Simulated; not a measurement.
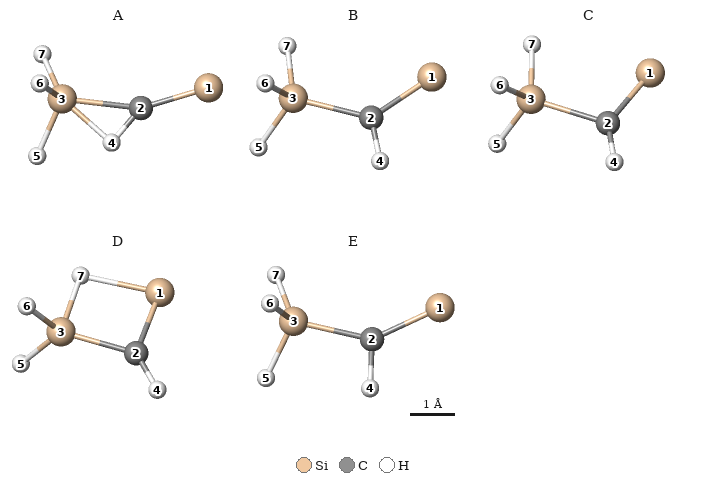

5 geometries from one relaxation of CH4Si2, in shuffled order. The picture is a ball-and-stick view, seen face on.

It is one of the separated reactants of a reaction.

Computed with RKS PBE-D4/def2-SVP. (force threshold 0.03 eV/Å; at most 250 steps)

Order the frames from highest to lowest energy.

A, E, B, C, D. They are steps 0, 4, 7, 11, 18, at +196.3 kJ/mol, +35.7 kJ/mol, +20.9 kJ/mol, +13.3 kJ/mol relative to the last. Si1 moves most after the best rigid fit: 1.45 Å. By element the largest moves are Si 1.45 Å, H 1.33 Å, C 0.56 Å. Near-neighbour distances that change, for instance: Si1–H7 4.068 → 1.870 Å, Si3–H4 1.529 → 2.685 Å, Si1–Si3 3.385 → 2.556 Å, Si3–H7 1.487 → 1.616 Å. Among the angles between lasting bonds that change: Si3–C2–H4 56.9° → 133.2°, Si1–C2–Si3 155.8° → 91.2°, C2–Si3–H7 112.4° → 90.5°. After 18 geometry steps the energy has fallen by 196.3 kJ/mol. Largest force component: 3.2 eV/Å at the start, 0.028 eV/Å at the end.

The run behind this (7 atoms in its input) needed 20 s (wall time) on 2 threads of Arm Neoverse V1. Launch command: `dft run in.yaml --threads 2 --pin off --events-out ev --progress --plain --max-ram 4352MiB`. The host was shared, and the program was a development build.
